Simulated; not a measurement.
## Single-point calculation of C3H6AlF (charge −1)

System: C3H6AlF, charge −1, multiplicity 2.
Method: UKS HSE06-d3bjatm/aug-cc-pVTZ.

The geometry comes from this level: PBE0-D4/def2-TZVP.

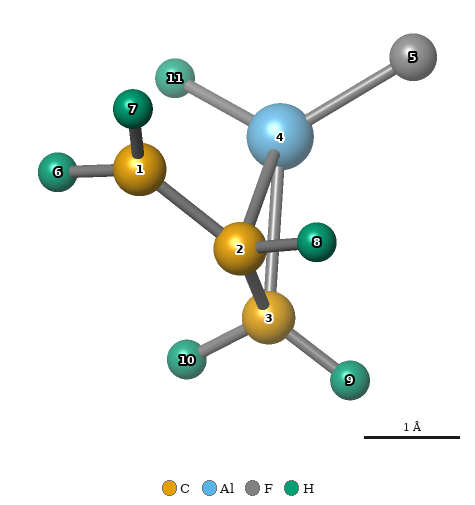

The structure as given in the input (ball-and-stick view, seen at a tilt; atoms are numbered from 1 in the order of the input). Sticks mark near contacts. Bond lengths as drawn: Al–C 1.99 to 2.20 Å, Al–F 1.66 Å, Al–H 1.57 Å, C–C 1.36 to 1.46 Å and C–H 1.08 to 1.09 Å.

Input file
```yaml
crystal:
  periodic: [true, true, true]
  atoms:
    - {symbol: C, position_ang: [-1.285601, 0.574313, -0.216888]}
    - {symbol: C, position_ang: [-0.674033, -0.462705, 0.412569]}
    - {symbol: C, position_ang: [0.447269, -1.224591, -0.133379]}
    - {symbol: Al, position_ang: [1.200707, 0.616715, 0.003453]}
    - {symbol: F, position_ang: [1.776745, 1.138879, 1.467038]}
    - {symbol: H, position_ang: [-1.183772, 0.731168, -1.286951]}
    - {symbol: H, position_ang: [-1.992742, 1.203054, 0.307631]}
    - {symbol: H, position_ang: [-0.859456, -0.571770, 1.480147]}
    - {symbol: H, position_ang: [0.795100, -2.050833, 0.474916]}
    - {symbol: H, position_ang: [0.373069, -1.470278, -1.192483]}
    - {symbol: H, position_ang: [1.468116, 1.458949, -1.295251]}
basis:
  gaussian: {orbitals: aug-cc-pVTZ}
total_charge: -1
magnetization: {spin_polarized: true, initial_magnetization: 1}
hamiltonian: {xc: {name: HSE06}, dispersion: d3bjatm, pseudopotentials: {relativity: none}}
output: {forces: true}
```

Command:
```bash
dft run in.yaml --threads 4 --pin off --events-out ev --progress --plain --max-ram 10444MiB
```

Output
```
Error: YAML parse error: error: line 2 column 3: crystal: missing field `lattice` (a structure is typed as `lattice` and `atoms`, a molecule's as `atoms` in Å alone, or read from a run's directory, `checkpoint`)
 --> <input>:2:3
  |
1 | crystal:
2 |   periodic: [true, true, true]
  |   ^ crystal: missing field `lattice` (a structure is typed as `lattice` and `atoms`, a molecule's as `atoms` in Å alone, or read from a run's directory, `checkpoint`)
3 |   atoms:
4 |     - {symbol: C, position_ang: [-1.285601, 0.574313, -0.216888]}
  |
```

What the run reported

| quantity | value |
| --- | --- |
| outcome | refused by the program |
| hardware | 4 threads of AMD EPYC, 15 GiB of memory available, shared host |

What went wrong

The input was spoiled on purpose: periodic. The program refused the input: “YAML parse error: error: line 2 column 3: crystal: missing field `lattice` (a structure is typed as `lattice` and `atoms`, a molecule's as `atoms` in Å alone, or read from a run's directory, `checkpoint`) --> <input>:2:3 | 1 | crystal: 2 | periodic: [true, true, true] | ^ crystal: missing field `lattice` (a structure …”

Timing: the run behind this (11 atoms in its input) lasted 0.05 s of wall time on 4 threads of AMD EPYC 9R45. The machine was shared with other jobs. The program was a development build.
